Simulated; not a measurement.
Zn2GeSb2: geometry relaxation (part 1 of 3)

Zn2GeSb2 (Ibam, 10 atoms in the cell), computed with DFT, PBEsol, plane waves, PAW.

The structure was built on a prototype by a generator; it need not be a known phase. The run did not end well. Figures and captions count atoms from 1; the log counts them from 0 in places.

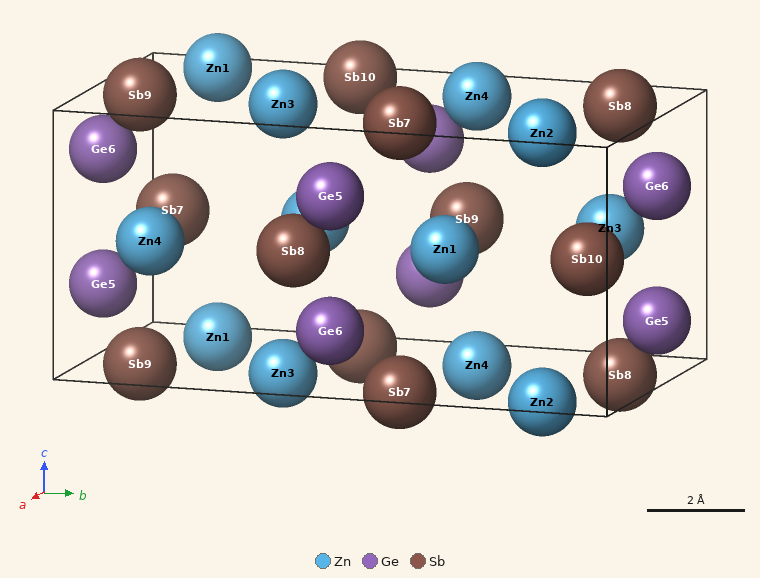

**Figure 1.** The structure as given in the input (spheres-only view of the cell 2 times as large as that of the calculation, set on its symmetry axes, seen slightly off an axis; atoms are numbered from 1 in the order of the input). An atom can appear more than once, as a periodic image.

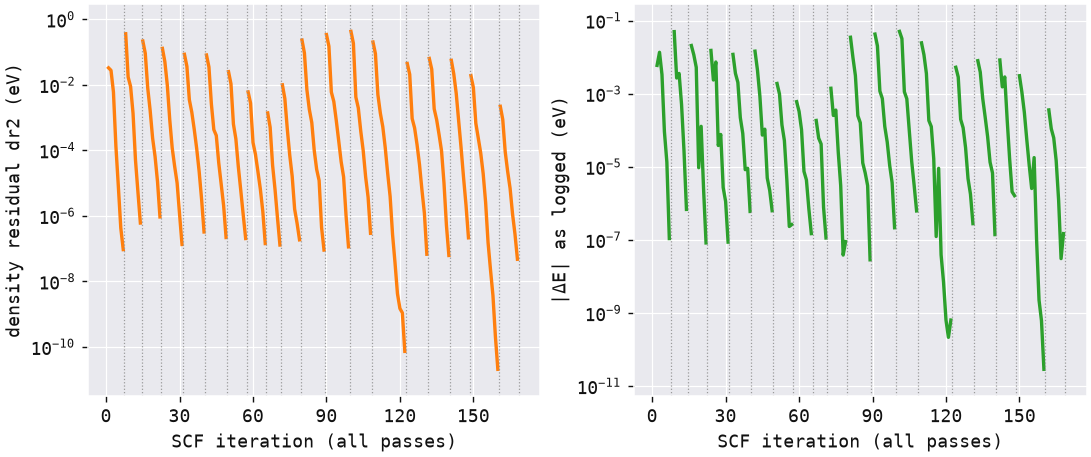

**Figure 2.** Convergence of the self-consistent field: density residual dr2 and size of the energy change against the SCF iteration. Dotted lines part the SCF passes that the log prints in full.

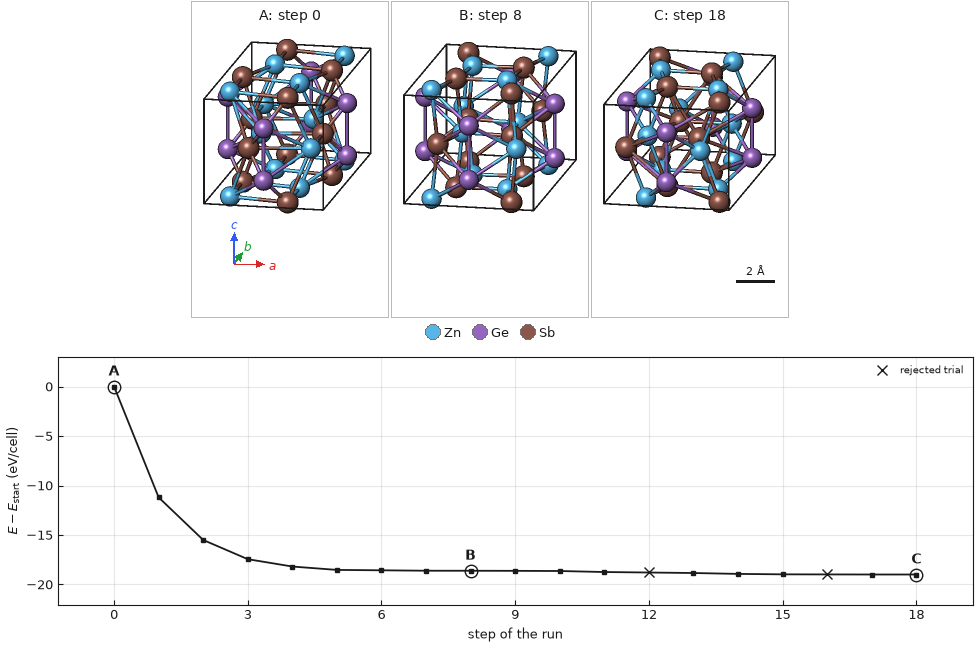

**Figure 3.** Frames of the relaxation (ball-and-stick view of the cell 2 times as large as that of the calculation, set on its symmetry axes, seen slightly off an axis) above the curves, on which the letters mark them (the first geometry is step 0 here and step 1 in the log).

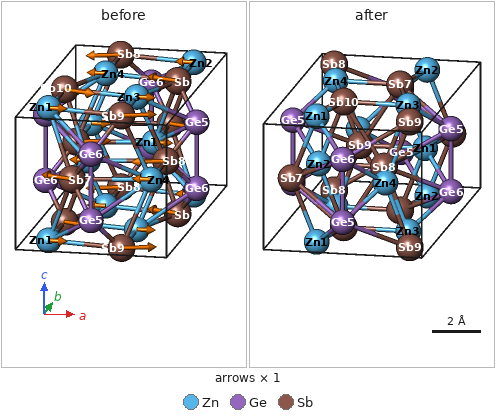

**Figure 4.** Before (left) and after (right) the relaxation, at one scale (ball-and-stick view of the cell 2 times as large as that of the calculation, set on its symmetry axes, seen slightly off an axis). The orange arrows give the displacements (without the part carried along by the change of the cell), at true length. The run was cut off at its time limit before the relaxation converged, so the last structure is only a point on the way. The largest moves relative to the cell, 1.49 Å, are those of Sb7, Sb8, Sb9 and Sb10. Largest moves by element: Sb 1.49 Å, Zn 0.82 Å. Ge stays in place. The volume changes by −3.2 %, with a 6.436 → 6.747 Å (+4.8 %), b 12.166 → 11.835 Å (−2.7 %), c 5.710 → 5.420 Å (−5.1 %). Among the contacts that change: Sb7–Sb9 5.182 → 3.204 Å, Ge5–Sb10 2.126 → 3.291 Å, Zn1–Sb9 3.291 → 3.987 Å, Zn1–Ge5 3.152 → 2.624 Å. New bonds form: Sb7–Sb9 (5.18 → 3.20 Å), Sb8–Sb10 (5.18 → 3.20 Å). Bonds break: Ge5–Sb10 (2.13 → 3.29 Å), Ge5–Sb7 (2.13 → 3.29 Å), Ge5–Sb8 (2.13 → 3.29 Å), Ge5–Sb9 (2.13 → 3.29 Å). The space group stays Ibam (No. 72). After 18 geometry steps the energy has fallen by 18.994 eV per cell of the calculation. Largest force component: 11 eV/Å at the start, 0.021 eV/Å at the end. The pressure goes from 40.79 to 0.07 GPa. The line search rejected the trial steps at points 12, 16 (counted from 0) and went back. (Atoms are counted from 1 in the order of the input.)

The input that produced these results follows, with the program's output.

Input:
```yaml
crystal:
  lattice:
    - [-3.21813254, 6.08303489, 2.85486382]
    - [3.21813254, -6.08303489, 2.85486382]
    - [3.21813254, 6.08303489, -2.85486382]
  atoms:
    - { symbol: Zn, position: [0.14597974, 0.1615162, 0.30749594] }
    - { symbol: Zn, position: [0.85402026, 0.8384838, 0.69250406] }
    - { symbol: Zn, position: [0.35402026, 0.6615162, 0.01553645] }
    - { symbol: Zn, position: [0.64597974, 0.3384838, 0.98446355] }
    - { symbol: Ge, position: [0.25, 0.75, 0.5] }
    - { symbol: Ge, position: [0.75, 0.25, 0.5] }
    - { symbol: Sb, position: [0.59608941, 0.83595508, 0.43204449] }
    - { symbol: Sb, position: [0.9039106, 0.33595509, 0.23986568] }
    - { symbol: Sb, position: [0.09608941, 0.66404491, 0.76013432] }
    - { symbol: Sb, position: [0.40391059, 0.16404491, 0.56795551] }
kpoints:
  mp_grid: { grid: [6, 6, 6] }
hamiltonian:
  xc: pbesol
scf:
  occupations: { method: fermi_dirac, width: 0.03 }
relax:
  f_tol: 0.01
  cell: {}
  max_steps: 120
```

Launch command:
```bash
dft run input.yaml --threads 4 --pin off --max-ram 4608MiB --backend cpu --events-out ev --progress --plain --runs-dir out
```

Output:
```
Engine: dft, aarch64-unknown-linux-gnu
Pseudopotentials: kind: paw
Pseudopotential: Zn, paw, valence charge 12, recommended cutoff 420 eV (normal), Zn.paw
Pseudopotential: Ge, paw, valence charge 14, recommended cutoff 420 eV (normal), Ge.paw
Pseudopotential: Sb, paw, valence charge 15, recommended cutoff 420 eV (normal), Sb.paw
Functional definition: PBEsol
  exchange = pbesol_x
  correlation = pbesol_c
Crystal: 10 atoms, lattice volume = 223.547 Å³
Basis set: ecut = 420 eV, 4403 PW (Γ), exchange–correlation on 100×100×100 points (8 copies of the dense FFT grid, shifted against one another)
Bands: 82, of which v1, the nominal top of the filled ones, is band 68 counted from 1 (67 counted from 0)
Symmetry: 8 space group operations
Space group: Ibam (ITA 72), of the structure as read, at distance tolerance 6.1e-5 Å
k-points: 46 of 216
Non-local potential: Zn, projectors of the file, l = 0: 2, l = 1: 2, l = 2: 3, l = 3: 1
Non-local potential: Ge, projectors of the file, l = 0: 2, l = 1: 2, l = 2: 3, l = 3: 1
Non-local potential: Sb, projectors of the file, l = 0: 2, l = 1: 2, l = 2: 2, l = 3: 2
PAW form: soft (Blöchl's): semilocal exchange-correlation on the pseudo side does not see the compensation charge
PAW frozen core: Zn, regenerated for the run's functional, and the local potential with it (the file was generated under x = pbe(κ = 0.804, μ = 0.2195149727645171), c = pbe(β = 0.06672455060314922))
PAW frozen core: Ge, regenerated for the run's functional, and the local potential with it (the file was generated under x = pbe(κ = 0.804, μ = 0.2195149727645171), c = pbe(β = 0.06672455060314922))
PAW frozen core: Sb, regenerated for the run's functional, and the local potential with it (the file was generated under x = pbe(κ = 0.804, μ = 0.2195149727645171), c = pbe(β = 0.06672455060314922))
PAW one-centre angular grid: Zn, 590 points (default); XC on 64 Gauss nodes
PAW one-centre angular grid: Ge, 590 points (default); XC on 64 Gauss nodes
PAW one-centre angular grid: Sb, 590 points (default); XC on 64 Gauss nodes
Initial density: superposition of atomic densities (neutral atoms: chi_scale 0, normalization atom), corrected by the library's trained network
Initial wavefunctions: pseudopotential atomic-orbital guess
Functional: x = pbesol(κ = 0.804, μ = 0.12345679012345678), c = pbesol(β = 0.046)
SCF iter   1: F=—  HF=-47242.471614 eV  |F-HF|=—  |Δ(HF+E_count)|=         —  Δρ=4.40e-3  dr2=3.33e-2  ethr=1.77e-3  ⟨swp⟩=7.0  Hψ=16246  notcnv=0  defer=57
preconditioner: auto → LDOS  [metal: Δε(μ)=0.051 eV  Ē_g=9.584 eV  σ=0.030 eV  W_gap=0.39  n_scr=60 (ndim 8)  ℏωp=21.7 eV  f_vac=0.013  D(μ)=2.69/eV (n_scr^D=14)  β→1.0]
SCF iter   2: F=—  HF=-47242.477615 eV  |F-HF|=—  |Δ(HF+E_count)|=   6.00e-3  Δρ=4.53e-3  dr2=2.80e-2  ethr=2.45e-5  ⟨swp⟩=2.9  Hψ=8014  notcnv=0  defer=287
SCF iter   3: F=—  HF=-47242.463899 eV  |F-HF|=—  |Δ(HF+E_count)|=   1.37e-2  Δρ=2.14e-3  dr2=6.09e-3  ethr=2.06e-5  ⟨swp⟩=2.0  Hψ=6970  notcnv=0  defer=287
SCF iter   4: F=—  HF=-47242.460532 eV  |F-HF|=—  |Δ(HF+E_count)|=   3.37e-3  Δρ=2.76e-4  dr2=1.35e-4  ethr=4.48e-6  ⟨swp⟩=2.0  Hψ=5957  notcnv=0  defer=287
SCF iter   5: F=—  HF=-47242.460439 eV  |F-HF|=—  |Δ(HF+E_count)|=   9.22e-5  Δρ=6.32e-5  dr2=8.03e-6  ethr=9.93e-8  ⟨swp⟩=2.0  Hψ=6615  notcnv=0  defer=287
SCF iter   6: F=—  HF=-47242.460426 eV  |F-HF|=—  |Δ(HF+E_count)|=   1.35e-5  Δρ=1.53e-5  dr2=4.30e-7  ethr=5.90e-9  ⟨swp⟩=2.0  Hψ=6617  notcnv=0  defer=287
SCF iter   7: F=-47242.460426 eV  HF=-47242.460426 eV  |F-HF|=5.90e-8  |Δ(HF+E_count)|=   1.10e-7  Δρ=5.62e-6  dr2=9.43e-8  ethr=7.35e-11  ⟨swp⟩=5.0  Hψ=14172  notcnv=0
SCF 1 converged in 7 iterations: F = -47242.460426 eV  dr2 = 9.43e-8
  greatest PAW one-centre occupation: 0.999 electrons in one spin orbital (limit 2), on the Ge atom at site 5 (counted from 0), in its partial waves of l = 2
relax step   1: F+E_penalty+E_count = -47242.46042589 eV  Δ(F+E_penalty+E_count) = +0.000e0 eV  max|allowed force component| = 1.146e1 eV/Å  Δτ_max = 0.0000 Å  P = +40.786 GPa  Ω = 223.547 Å³  (7 SCF iters, dr2 threshold 1.00e-7 eV, accepted)
Crystal: 10 atoms, lattice volume = 236.537 Å³
Basis set: ecut = 420 eV, 4635 PW (Γ), exchange–correlation on 100×100×100 points (8 copies of the dense FFT grid, shifted against one another)
Initial density: handed on by an earlier stage of this run
Initial wavefunctions: those handed on with the density
iter 1 solved again at ethr=2.68e-4 eV; its pass at ethr=3.10e-3 eV (dr2=3.64e-1 eV) is discarded
SCF iter   1: F=—  HF=-47253.717677 eV  |F-HF|=—  |Δ(HF+E_count)|=         —  Δρ=1.18e-2  dr2=3.67e-1  ethr=2.68e-4  ⟨swp⟩=2.9  Hψ=18934  notcnv=0
preconditioner: auto → LDOS  [metal: Δε(μ)=0.022 eV  Ē_g=9.273 eV  σ=0.030 eV  W_gap=0.18  n_scr=60 (ndim 8)  ℏωp=21.0 eV  f_vac=0.014  D(μ)=4.51/eV (n_scr^D=26)  β→1.0]
SCF iter   2: F=—  HF=-47253.667418 eV  |F-HF|=—  |Δ(HF+E_count)|=   5.03e-2  Δρ=2.77e-3  dr2=1.74e-2  ethr=2.68e-4  ⟨swp⟩=3.4  Hψ=6780  notcnv=0
SCF iter   3: F=—  HF=-47253.664708 eV  |F-HF|=—  |Δ(HF+E_count)|=   2.71e-3  Δρ=1.90e-3  dr2=9.04e-3  ethr=1.28e-5  ⟨swp⟩=2.6  Hψ=7661  notcnv=0  defer=50
SCF iter   4: F=—  HF=-47253.661095 eV  |F-HF|=—  |Δ(HF+E_count)|=   3.61e-3  Δρ=7.18e-4  dr2=1.37e-3  ethr=6.65e-6  ⟨swp⟩=2.0  Hψ=6618  notcnv=0  defer=117
SCF iter   5: F=—  HF=-47253.660584 eV  |F-HF|=—  |Δ(HF+E_count)|=   5.11e-4  Δρ=1.63e-4  dr2=5.11e-5  ethr=1.01e-6  ⟨swp⟩=2.0  Hψ=5409  notcnv=0  defer=117
SCF iter   6: F=—  HF=-47253.660556 eV  |F-HF|=—  |Δ(HF+E_count)|=   2.75e-5  Δρ=4.09e-5  dr2=5.41e-6  ethr=3.76e-8  ⟨swp⟩=2.0  Hψ=6613  notcnv=0  defer=117
SCF iter   7: F=-47253.660555 eV  HF=-47253.660556 eV  |F-HF|=2.93e-7  |Δ(HF+E_count)|=   6.90e-7  Δρ=1.66e-5  dr2=6.09e-7  ethr=7.35e-10  ⟨swp⟩=5.0  Hψ=14277  notcnv=0
SCF 2 converged in 7 iterations: F = -47253.660555 eV  dr2 = 6.09e-7
relax step   2: F+E_penalty+E_count = -47253.66055549 eV  Δ(F+E_penalty+E_count) = -1.120e1 eV  max|allowed force component| = 5.201e0 eV/Å  Δτ_max = 0.1958 Å  P = +15.841 GPa  Ω = 236.537 Å³  energy of the carried Pulay correction = -5.286e-3 eV  (7 SCF iters, dr2 threshold 1.00e-6 eV, accepted)
[... from here on the SCF iterations and repeated set-up lines of each step are left out, up to the last step ...]
SCF 3 converged in 8 iterations: F = -47257.965572 eV  dr2 = 9.35e-7
relax step   3: F+E_penalty+E_count = -47257.96557241 eV  Δ(F+E_penalty+E_count) = -4.305e0 eV  max|allowed force component| = 2.681e0 eV/Å  Δτ_max = 0.1947 Å  P = +6.236 GPa  Ω = 236.481 Å³  energy of the carried Pulay correction = -5.263e-3 eV  (8 SCF iters, dr2 threshold 1.00e-6 eV, accepted)
SCF 4 converged in 9 iterations: F = -47259.905838 eV  dr2 = 1.35e-7
relax step   4: F+E_penalty+E_count = -47259.90583838 eV  Δ(F+E_penalty+E_count) = -1.940e0 eV  max|allowed force component| = 1.098e0 eV/Å  Δτ_max = 0.1947 Å  P = +2.831 GPa  Ω = 231.056 Å³  energy of the carried Pulay correction = -3.092e-3 eV  (9 SCF iters, dr2 threshold 1.00e-6 eV, accepted)
SCF 5 converged in 9 iterations: F = -47260.648524 eV  dr2 = 3.25e-7
relax step   5: F+E_penalty+E_count = -47260.64852352 eV  Δ(F+E_penalty+E_count) = -7.427e-1 eV  max|allowed force component| = 3.744e-1 eV/Å  Δτ_max = 0.1744 Å  P = +2.071 GPa  Ω = 224.763 Å³  energy of the carried Pulay correction = -5.075e-4 eV  (9 SCF iters, dr2 threshold 1.00e-6 eV, accepted)
SCF 6 converged in 9 iterations: F = -47260.990197 eV  dr2 = 2.20e-7
relax step   6: F+E_penalty+E_count = -47260.99019735 eV  Δ(F+E_penalty+E_count) = -3.417e-1 eV  max|allowed force component| = 3.079e-1 eV/Å  Δτ_max = 0.1486 Å  P = +1.614 GPa  Ω = 221.625 Å³  energy of the carried Pulay correction = +8.084e-4 eV  (9 SCF iters, dr2 threshold 1.00e-6 eV, accepted)
SCF 7 converged in 8 iterations: F = -47261.028649 eV  dr2 = 2.05e-7
relax step   7: F+E_penalty+E_count = -47261.02864872 eV  Δ(F+E_penalty+E_count) = -3.845e-2 eV  max|allowed force component| = 1.529e-1 eV/Å  Δτ_max = 0.1057 Å  P = -1.653 GPa  Ω = 230.647 Å³  energy of the carried Pulay correction = -2.926e-3 eV  (8 SCF iters, dr2 threshold 1.00e-6 eV, accepted)
SCF 8 converged in 8 iterations: F = -47261.071935 eV  dr2 = 1.44e-7
relax step   8: F+E_penalty+E_count = -47261.07193494 eV  Δ(F+E_penalty+E_count) = -4.329e-2 eV  max|allowed force component| = 2.565e-2 eV/Å  Δτ_max = 0.0260 Å  P = -0.055 GPa  Ω = 224.861 Å³  energy of the carried Pulay correction = -5.483e-4 eV  (8 SCF iters, dr2 threshold 1.00e-6 eV, accepted)
SCF 9 converged in 6 iterations: F = -47261.075427 eV  dr2 = 1.30e-7
relax step   9: F+E_penalty+E_count = -47261.07542665 eV  Δ(F+E_penalty+E_count) = -3.492e-3 eV  max|allowed force component| = 1.562e-2 eV/Å  Δτ_max = 0.0180 Å  P = -0.149 GPa  Ω = 224.849 Å³  energy of the carried Pulay correction = -5.433e-4 eV  (6 SCF iters, dr2 threshold 2.99e-7 eV, accepted)
SCF 10 converged in 8 iterations: F = -47261.083944 eV  dr2 = 1.87e-7
```

Timing: the PBEsol relaxation behind this (10 atoms in its input) was stopped at its time limit after 5.7 min of wall time on 4 threads of Arm Neoverse V1, with a peak memory of 1.2 GiB. The host was shared with other jobs. The program was a development build.
